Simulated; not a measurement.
# Pd(100) / 4.5 Å / 7 layers Rh(100) / 4.5 Å / Pd(100) under bias

Aim: the current through Pd(100) / 4.5 Å / 7 layers Rh(100) / 4.5 Å / Pd(100) against voltage, with the density solved under bias.

Calculated with an electronic-structure code; plane-wave DFT, PBE, PAW files; density and current solved under bias between two reservoirs (Landauer), atoms on ideal sites; PAW set soft_1.

### Step 1. The structure

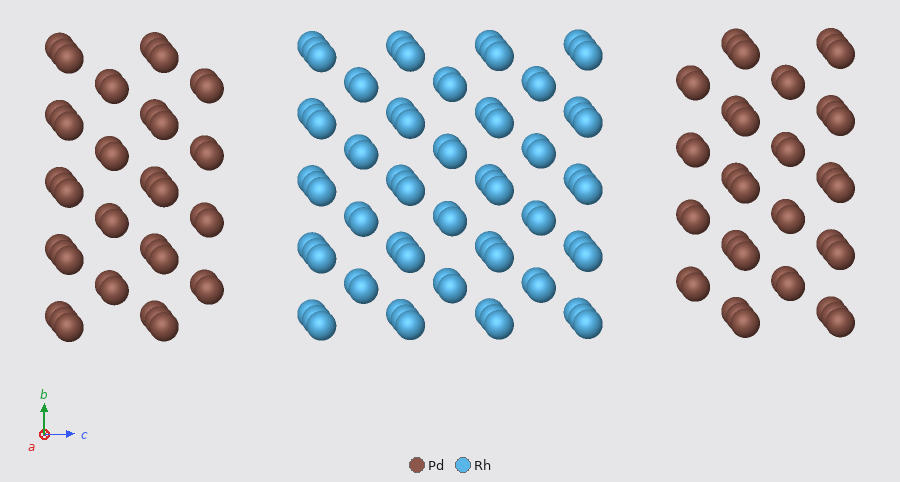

Start, viewed in part; palladium brown, rhodium blue. Drawn is a stretch of 32 Å of the 67 Å that the atoms span along c, seen along the normal of the bc plane, with neighbouring cells across it.

The cell holds 33 atoms: 26 Pd and 7 Rh. Cell: a = 2.751 Å, b = 2.751 Å, c = 80.584 Å, α = 90.0°, β = 90.0°, γ = 90.0°. It derives from Pd and Rh. Regions: left lead, 13 atoms (13 Pd); right lead, 13 atoms (13 Pd); film, 7 atoms (7 Rh). Vacuum lies along c.

### Step 2. With a voltage probe of 100 meV

The density is solved on a 7×7 mesh with one point along the slab's normal, since vacuum closes the cell; the transmission takes a finer 14×14 mesh, because tunnelling weighs small parts of the zone. The current is taken at 300 K, and the energy step of 0.036 eV resolves that Fermi function; the density is filled with the wider smearing of 0.1 eV, which the coarser mesh needs. The outer part of each lead acts as a reservoir. The middle film gets a voltage probe: a level width of 0.1 eV and a Fermi level of its own, at which no net current enters it.

input.yaml reads:

```yaml
crystal:
  lattice:
    - [2.7505039575, 0.0, 0.0]
    - [0.0, 2.7505039575, 0.0]
    - [0.0, 0.0, 80.5839629381]
  atoms:
    - { symbol: Pd, position: [0.0, 0.0, 0.086865919] }
    - { symbol: Pd, position: [0.5, 0.5, 0.1110009942] }
    - { symbol: Pd, position: [0.0, 0.0, 0.1351360693] }
    - { symbol: Pd, position: [0.5, 0.5, 0.1592711444] }
    - { symbol: Pd, position: [0.0, 0.0, 0.1834062196] }
    - { symbol: Pd, position: [0.5, 0.5, 0.2075412947] }
    - { symbol: Pd, position: [0.0, 0.0, 0.2316763698] }
    - { symbol: Pd, position: [0.5, 0.5, 0.255811445] }
    - { symbol: Pd, position: [0.0, 0.0, 0.2799465201] }
    - { symbol: Pd, position: [0.5, 0.5, 0.3040815952] }
    - { symbol: Pd, position: [0.0, 0.0, 0.3282166704] }
    - { symbol: Pd, position: [0.5, 0.5, 0.3523517455] }
    - { symbol: Pd, position: [0.0, 0.0, 0.3764868206] }
    - { symbol: Rh, position: [0.5, 0.5, 0.4323291971] }
    - { symbol: Rh, position: [0.0, 0.0, 0.4548861314] }
    - { symbol: Rh, position: [0.5, 0.5, 0.4774430657] }
    - { symbol: Rh, position: [0.0, 0.0, 0.5] }
    - { symbol: Rh, position: [0.5, 0.5, 0.5225569343] }
    - { symbol: Rh, position: [0.0, 0.0, 0.5451138686] }
    - { symbol: Rh, position: [0.5, 0.5, 0.5676708029] }
    - { symbol: Pd, position: [0.0, 0.0, 0.6235131794] }
    - { symbol: Pd, position: [0.5, 0.5, 0.6476482545] }
    - { symbol: Pd, position: [0.0, 0.0, 0.6717833296] }
    - { symbol: Pd, position: [0.5, 0.5, 0.6959184048] }
    - { symbol: Pd, position: [0.0, 0.0, 0.7200534799] }
    - { symbol: Pd, position: [0.5, 0.5, 0.744188555] }
    - { symbol: Pd, position: [0.0, 0.0, 0.7683236302] }
    - { symbol: Pd, position: [0.5, 0.5, 0.7924587053] }
    - { symbol: Pd, position: [0.0, 0.0, 0.8165937804] }
    - { symbol: Pd, position: [0.5, 0.5, 0.8407288556] }
    - { symbol: Pd, position: [0.0, 0.0, 0.8648639307] }
    - { symbol: Pd, position: [0.5, 0.5, 0.8889990058] }
    - { symbol: Pd, position: [0.0, 0.0, 0.913134081] }
kpoints:
  mp_grid: { grid: [7, 7, 1] }
hamiltonian:
  xc: pbe
  pseudopotentials: { kind: paw, paw: { folder: soft_1 } }
scf:
  occupations: { method: fermi_dirac, width: 0.1 }
  max_iter: 80
output:
  current_voltage:
    leads: [[5, 7], [25, 27]]
    bias: [0.5]
    kmesh: [14, 14]
    de: 0.036
    electrode_ends: [12, 20]
    voltage_probe: { sites: [13, 19], broadening: 0.1 }
  write_potential: true
  write_density: true
  volumetric_format: npy
```

Started as:

```
$ dft run input.yaml --threads 4 --pin off --max-ram 15360MiB --backend cpu --events-out ev --progress --plain --runs-dir out
```

Numbers of over 12 decimals in the logs are rounded to 6 here.

Output:

```text
Engine: dft, aarch64-unknown-linux-gnu
Pseudopotentials: kind: paw
Pseudopotential: Pd, paw, valence charge 18, recommended cutoff 420 eV (normal), soft_1/Pd.paw
Pseudopotential: Rh, paw, valence charge 17, recommended cutoff 420 eV (normal), soft_1/Rh.paw
Functional definition: PBE
  parameter kappa = 0.804
  parameter beta = 0.066725
  exchange = pbe_x(kappa = kappa, mu = beta*pi^2/3)
  correlation = pbe_c(beta = beta)
Crystal: 33 atoms, lattice volume = 609.640 Å³
Basis set: ecut = 420 eV, 12169 PW (Γ)
Bands: 353, of which v1, the nominal top of the filled ones, is band 294 counted from 1 (293 counted from 0)
Symmetry: 16 space group operations
Space group: P4/mmm (ITA 123), of the structure as read, at distance tolerance 8.5e-5 Å
k-points: 10 of 49
Non-local potential: Pd, projectors of the file, l = 0: 2, l = 1: 2, l = 2: 2, l = 3: 1
Non-local potential: Rh, projectors of the file, l = 0: 3, l = 1: 2, l = 2: 2, l = 3: 1
PAW form: soft (Blöchl's): semilocal exchange-correlation on the pseudo side does not see the compensation charge
PAW one-centre angular grid: Pd, 590 points (default); XC on 64 Gauss nodes
PAW one-centre angular grid: Rh, 590 points (default); XC on 64 Gauss nodes
Initial wavefunctions: pseudopotential atomic-orbital guess
Functional: x = pbe(κ = 0.804, μ = 0.219515), c = pbe(β = 0.066725)
SCF iter   1: F=—  HF=-226173.690701 eV  |F-HF|=—  |Δ(HF+E_count)|=         —  Δρ=1.97e-1  dr2=1.88e4  ethr=3.10e-3  ⟨swp⟩=5.9  Hψ=13878  notcnv=0  defer=129
preconditioner: auto → LDOS  [metal: Δε(μ)=0.010 eV  Ē_g=7.362 eV  σ=0.100 eV  W_gap=0.03  n_scr=216 (ndim 8)  ℏωp=27.0 eV  f_vac=0.191  D(μ)=47.31/eV (n_scr^D=600)  β→1.0]
SCF iter   2: F=—  HF=-226359.953693 eV  |F-HF|=—  |Δ(HF+E_count)|=    1.86e2  Δρ=3.71e-1  dr2=1.25e5  ethr=3.10e-3  ⟨swp⟩=4.0  Hψ=9432  notcnv=0  defer=243  recentre
SCF iter   3: F=—  HF=-226120.123417 eV  |F-HF|=—  |Δ(HF+E_count)|=    2.40e2  Δρ=9.84e-2  dr2=6.84e3  ethr=3.10e-3  ⟨swp⟩=3.1  Hψ=9145  notcnv=0  defer=270
SCF iter   4: F=—  HF=-226115.966826 eV  |F-HF|=—  |Δ(HF+E_count)|=    4.16e0  Δρ=7.67e-2  dr2=4.59e3  ethr=3.10e-3  ⟨swp⟩=2.2  Hψ=5597  notcnv=0  defer=296
SCF iter   5: F=—  HF=-226112.471316 eV  |F-HF|=—  |Δ(HF+E_count)|=    3.50e0  Δρ=2.13e-2  dr2=3.55e2  ethr=3.10e-3  ⟨swp⟩=2.1  Hψ=5503  notcnv=0  defer=292
SCF iter   6: F=—  HF=-226112.106833 eV  |F-HF|=—  |Δ(HF+E_count)|=   3.64e-1  Δρ=1.26e-2  dr2=4.82e1  ethr=3.10e-3  ⟨swp⟩=2.0  Hψ=3702  notcnv=0  defer=293
SCF iter   7: F=—  HF=-226112.035431 eV  |F-HF|=—  |Δ(HF+E_count)|=   7.14e-2  Δρ=3.84e-3  dr2=4.47e0  ethr=3.10e-3  ⟨swp⟩=1.3  Hψ=3986  notcnv=0  defer=294
SCF iter   8: F=—  HF=-226112.015214 eV  |F-HF|=—  |Δ(HF+E_count)|=   2.02e-2  Δρ=1.93e-3  dr2=2.40e-1  ethr=7.61e-4  ⟨swp⟩=1.2  Hψ=3233  notcnv=0  defer=299
SCF iter   9: F=—  HF=-226112.010872 eV  |F-HF|=—  |Δ(HF+E_count)|=   4.34e-3  Δρ=9.56e-4  dr2=9.37e-2  ethr=4.09e-5  ⟨swp⟩=2.0  Hψ=4708  notcnv=0  defer=299
SCF iter  10: F=—  HF=-226112.010543 eV  |F-HF|=—  |Δ(HF+E_count)|=   3.29e-4  Δρ=5.81e-4  dr2=2.72e-1  ethr=1.60e-5  ⟨swp⟩=1.6  Hψ=4044  notcnv=0  defer=299  recentre
SCF iter  11: F=—  HF=-226112.010241 eV  |F-HF|=—  |Δ(HF+E_count)|=   3.02e-4  Δρ=2.28e-4  dr2=3.21e-3  ethr=1.60e-5  ⟨swp⟩=1.1  Hψ=3409  notcnv=0  defer=299
SCF iter  12: F=—  HF=-226112.010213 eV  |F-HF|=—  |Δ(HF+E_count)|=   2.77e-5  Δρ=9.47e-5  dr2=3.03e-4  ethr=5.47e-7  ⟨swp⟩=1.7  Hψ=3939  notcnv=0  defer=299
SCF iter  13: F=—  HF=-226112.010237 eV  |F-HF|=—  |Δ(HF+E_count)|=   2.33e-5  Δρ=2.75e-5  dr2=4.37e-5  ethr=5.17e-8  ⟨swp⟩=2.0  Hψ=4220  notcnv=0  defer=299
SCF iter  14: F=—  HF=-226112.010052 eV  |F-HF|=—  |Δ(HF+E_count)|=   1.84e-4  Δρ=1.06e-5  dr2=4.54e-6  ethr=7.44e-9  ⟨swp⟩=1.8  Hψ=3882  notcnv=0  defer=300
SCF iter  15: F=—  HF=-226112.010052 eV  |F-HF|=—  |Δ(HF+E_count)|=   3.67e-8  Δρ=6.91e-6  dr2=1.15e-6  ethr=7.73e-10  ⟨swp⟩=1.9  Hψ=4602  notcnv=0  defer=300
SCF iter  16: F=—  HF=-226112.010052 eV  |F-HF|=—  |Δ(HF+E_count)|=   6.29e-9  Δρ=3.59e-6  dr2=3.24e-7  ethr=1.97e-10  ⟨swp⟩=1.7  Hψ=3261  notcnv=0  defer=300
SCF iter  17: F=-226112.010052 eV  HF=-226112.010052 eV  |F-HF|=4.11e-8  |Δ(HF+E_count)|=   5.94e-9  Δρ=1.55e-6  dr2=4.34e-8  ethr=1.70e-11  ⟨swp⟩=12.7  Hψ=12532  notcnv=0
SCF 1 converged in 17 iterations: F = -226112.010052 eV  dr2 = 4.34e-8
  greatest PAW one-centre occupation: 1.000 electrons in one spin orbital (limit 2), on the Rh atom at site 18 (counted from 0), in its partial waves of l = 0
bias +0 V, iteration  1: dr2 4.99e-1 eV, mean Fermi level 14.8337 eV
bias +0 V, iteration  2: dr2 2.57e-2 eV, mean Fermi level 14.8323 eV
bias +0 V, iteration  3: dr2 7.10e-3 eV, mean Fermi level 14.8338 eV
bias +0 V, iteration  4: dr2 9.69e-4 eV, mean Fermi level 14.8333 eV
bias +0 V, iteration  5: dr2 2.68e-4 eV, mean Fermi level 14.8336 eV
bias +0 V, iteration  6: dr2 1.62e-5 eV, mean Fermi level 14.8337 eV
bias +0 V, iteration  7: dr2 5.24e-6 eV, mean Fermi level 14.8336 eV
bias +0 V, iteration  8: dr2 7.73e-7 eV, mean Fermi level 14.8336 eV
bias +0 V, iteration  9: dr2 1.55e-7 eV, mean Fermi level 14.8336 eV
bias +0 V, iteration 10: dr2 3.08e-8 eV, mean Fermi level 14.8336 eV
transmission: 245 of 2448 steps passed
transmission: 490 of 2448 steps passed
[...]
transmission: 2448 of 2448 steps passed
bias +0.5 V, iteration  1: dr2 3.97e3 eV, mean Fermi level 14.8932 eV
bias +0.5 V, iteration  2: dr2 9.17e2 eV, mean Fermi level 14.8320 eV
bias +0.5 V, iteration  3: dr2 6.62e0 eV, mean Fermi level 14.8429 eV
bias +0.5 V, iteration  4: dr2 1.71e0 eV, mean Fermi level 14.8329 eV
bias +0.5 V, iteration  5: dr2 1.37e-1 eV, mean Fermi level 14.8335 eV
bias +0.5 V, iteration  6: dr2 3.02e-3 eV, mean Fermi level 14.8331 eV
bias +0.5 V, iteration  7: dr2 1.24e-3 eV, mean Fermi level 14.8330 eV
bias +0.5 V, iteration  8: dr2 1.89e-3 eV, mean Fermi level 14.8333 eV
bias +0.5 V, iteration  9: dr2 1.05e-4 eV, mean Fermi level 14.8331 eV
bias +0.5 V, iteration 10: dr2 2.01e-4 eV, mean Fermi level 14.8331 eV
bias +0.5 V, iteration 11: dr2 2.83e-6 eV, mean Fermi level 14.8331 eV
bias +0.5 V, iteration 12: dr2 2.93e-6 eV, mean Fermi level 14.8331 eV
bias +0.5 V, iteration 13: dr2 2.55e-6 eV, mean Fermi level 14.8331 eV
bias +0.5 V, iteration 14: dr2 1.73e-6 eV, mean Fermi level 14.8331 eV
bias +0.5 V, iteration 15: dr2 6.33e-8 eV, mean Fermi level 14.8331 eV
transmission: 245 of 2448 steps passed
transmission: 490 of 2448 steps passed
[...]
transmission: 2448 of 2448 steps passed
bias +0.5 V, iteration  1: dr2 1.34e-1 eV, mean Fermi level 14.8343 eV
bias +0.5 V, iteration  2: dr2 5.16e-2 eV, mean Fermi level 14.8342 eV
bias +0.5 V, iteration  3: dr2 6.27e-3 eV, mean Fermi level 14.8342 eV
bias +0.5 V, iteration  4: dr2 6.59e-5 eV, mean Fermi level 14.8343 eV
bias +0.5 V, iteration  5: dr2 2.11e-5 eV, mean Fermi level 14.8343 eV
bias +0.5 V, iteration  6: dr2 2.53e-7 eV, mean Fermi level 14.8343 eV
bias +0.5 V, iteration  7: dr2 8.40e-8 eV, mean Fermi level 14.8343 eV
transmission: 245 of 2448 steps passed
transmission: 490 of 2448 steps passed
[...]
transmission: 2448 of 2448 steps passed
bias +0.5 V, iteration  1: dr2 3.96e-2 eV, mean Fermi level 14.8336 eV
bias +0.5 V, iteration  2: dr2 1.52e-2 eV, mean Fermi level 14.8337 eV
bias +0.5 V, iteration  3: dr2 9.11e-4 eV, mean Fermi level 14.8336 eV
bias +0.5 V, iteration  4: dr2 1.38e-5 eV, mean Fermi level 14.8336 eV
bias +0.5 V, iteration  5: dr2 7.42e-6 eV, mean Fermi level 14.8336 eV
bias +0.5 V, iteration  6: dr2 3.27e-7 eV, mean Fermi level 14.8336 eV
bias +0.5 V, iteration  7: dr2 1.50e-7 eV, mean Fermi level 14.8336 eV
bias +0.5 V, iteration  8: dr2 2.00e-8 eV, mean Fermi level 14.8336 eV
transmission: 245 of 2448 steps passed
transmission: 490 of 2448 steps passed
[...]
transmission: 2448 of 2448 steps passed
WARN: The output density's exchange-correlation potential varies sharply where the density is thin. Do not read a vacuum level from v_tot or v_xc, or from such a field of the output density. On a cell that repeats whose density bears no net charge and no dipole along the vacuum's axis use v_es (v_loc + v_h of the components); under efield.dipole_correction with no amplitude use v_es + v_field, which holds any externa [...]
SCF converged after 17 iterations
Free energy (F): -226112.010052 eV
Harris-Foulkes:  -226112.010052 eV  (|F-HF|=4.11e-8)
Internal energy: -226110.023409 eV  (E = F + TS)
E sigma→0 (E₀):  -226111.016731 eV
Entropy (-TS):   -1.986643 eV (-60.201 meV/atom)
Fermi energy:    14.830542 eV
--- Per-component energies (eV) ---
  E_band       = -7326.649292
  E_kinetic    = 15426.467655
  E_local      = -958636.147415  (includes V_loc(G=0)·N_el)
  E_nonlocal   = 11732.194581
  E_hartree    = 471795.746680
  E_xc         = -5009.357185
  E_vxc        = -6320.624700  (∫ρ·V_xc dr)
  E_paw        = -124309.053157  (= ΣΔE_a)
  E_vpaw       = -13120.085085  (= ΣTr[D̂ρ^β])
  E_aug_tail   = 0.006844  (compensation charges beyond the density's cutoff)
  E_ewald      = 362890.118587
  E_smearing   = -1.986643  (= −TS)
  E_closure    = -0.000000  (closes the sum)
  Σ components = -226112.010052   (vs F -226112.010052, Δ=0.00e0)
--- Band table (eV; the first three rows and the last of 10) ---
  k-point 0: bands = [... 290 lower, 14.4991, 14.4991, 14.5882, 14.6052, 14.6052, 14.6940, 14.6940, 14.7441, ... 55 higher]
  k-point 1: bands = [... 290 lower, 14.2691, 14.2987, 14.4275, 14.4275, 14.5029, 14.5029, 14.5282, 14.5940, ... 55 higher]
  k-point 2: bands = [... 290 lower, 14.4239, 14.4408, 14.5644, 14.5644, 14.6159, 14.6159, 14.6221, 14.6952, ... 55 higher]
  k-point 9: bands = [... 290 lower, 15.2127, 15.2546, 15.2597, 15.2986, 15.4844, 15.7632, 15.9402, 17.2711, ... 55 higher]
--- Current–voltage curve ---
  leads      : [5, 7] from 7.00 to 30.34 and [25, 27] from 50.25 to 73.58 Å, reservoirs outside 21.85 and 58.73
  electrodes : end at 30.34 and 50.25 Å
  density    : 391 bands, filled at a thermal energy of 1.000e-1 eV; current at 300 K
  bias (V)   current (A)   every other point   every other energy   edges, levels   drop (V)   electrons moved   misfit (meV)   iterations
        +0      0.0000e0            0.0000e0             0.0000e0        0.0000e0     +0.000            0.00e0           40.4   10
      +0.5     3.7891e-6           3.4503e-6            3.8008e-6       2.8384e-8     +0.488           4.74e-3           41.2   30
  At 0 V the conductance is 7.1116e-6 S, 9.4003e13 S/m².
```

It took 45 min on 4 threads of Arm Neoverse N1, shared host; peak memory 6.6 GiB.

In the SCF lines HF is the Harris–Foulkes energy and dr2 the Hartree energy of the density residual, in eV; the loop may stop once dr2 is under the threshold and the program's other checks hold. Hψ counts applications of the Hamiltonian.

This step gave:

```
free energy                               : -226112.0101 eV
energy at zero smearing                   : -226111.0167 eV
Fermi energy                              : 14.83 eV
conductance at 0 V                        : 9.40e13 S/m²
conductance at 0 V per cell               : 0.09179 G₀
current at 0.5 V                          : 3.79e-6 A
voltage drop at 0.5 V                     : 0.4884 V
cell area                                 : 7.565 Å²
I/V at the lowest positive bias, per cell : 0.09781 G₀
```

Cell area 7.565 Å². Current through one cell, I against bias:

```tsv
bias (V)	current through one cell, I (μA)
0.000	0
0.500	3.79
```

Curves for up to five of the biases; the window between the two Fermi levels is ±V/2. The transmission per spin, zone mean by energy, zero at the mean Fermi level; read off at these points:

```tsv
energy (eV)	0 V	0.5 V
-0.540	-	0.0211
-0.432	-	0.0182
-0.288	0.0222	0.0196
-0.216	0.0240	0.0226
-0.180	0.0199	0.0205
-0.072	0.0203	0.0199
0.000	0.0224	0.0225
0.036	0.0248	0.0235
0.072	0.0236	0.0241
0.180	0.0276	0.0278
0.288	0.0311	0.0313
0.432	-	0.0281
0.540	-	0.0306
```

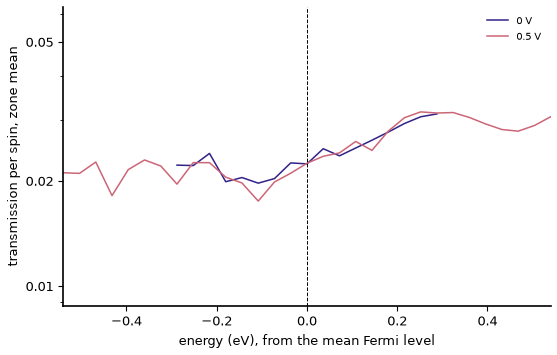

Transmission per spin, zone mean against energy.

Open channels of the leads at 0 V, zone mean against energy, zero at the Fermi level:

```tsv
energy (eV)	channels left	channels right
-0.288	2.24	2.24
-0.252	2.27	2.27
-0.216	2.51	2.51
-0.180	2.41	2.41
-0.144	2.37	2.37
-0.108	2.24	2.24
-0.072	2.10	2.10
-0.036	1.82	1.82
0.000	1.47	1.47
0.036	1.19	1.19
0.072	1.07	1.07
0.108	1.01	1.01
0.144	1.05	1.05
0.180	1.05	1.05
0.216	0.781	0.781
0.252	0.801	0.801
0.288	0.658	0.658
```

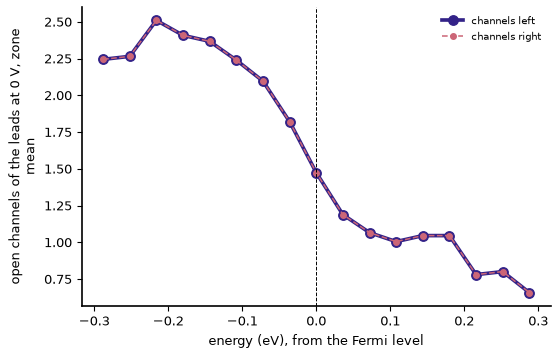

Open channels of the leads at 0 V, zone mean against energy.

Table of Hartree potential energy less that at 0 V, planar mean, 0.5 V by z:

```tsv
z (Å)	Hartree potential energy less that at 0 V, planar mean, 0.5 V (eV)
0	0.002
5	0.225
10	0.249
15	0.248
20	0.243
25	0.245
30	0.241
35	-0.00143
40	-0.00200
45	-0.00689
50	-0.243
55	-0.243
60	-0.247
65	-0.245
70	-0.250
75	-0.241
80	-0.0246
```

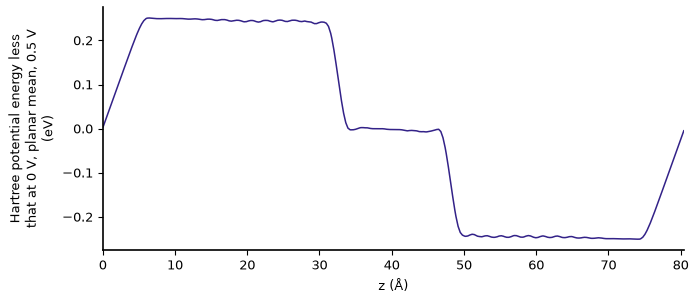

Hartree potential energy less that at 0 V, planar mean, 0.5 V, plotted against z.

The biased cycles converged, and the potential of a lead differs from one period to the next by at most 41 meV, within some hundredths of an eV as wanted.

By hand: at 0.5 V the transmission averages 0.0231 per spin between −V/2 and V/2, so I ≈ G0 T V = 7.748×10⁻⁵ S × 0.0231 × 0.5 V = 8.9e-7 A, against 3.8e-6 A from the program's sum. The listed transmission is the coherent part alone; the rest of the current passes by way of the voltage probe.

(Part 1 of 2 ends here.)

[Logs are printed without paths, hosts, clocks, repeated set-up lines and the standing remarks that a program may print on its own settings, such as how far it seeks lower states.]

[Hosts, paths, dates, database ids (printed as entryN), source tags and the programs' standing remarks are cut or masked in the printed files.]
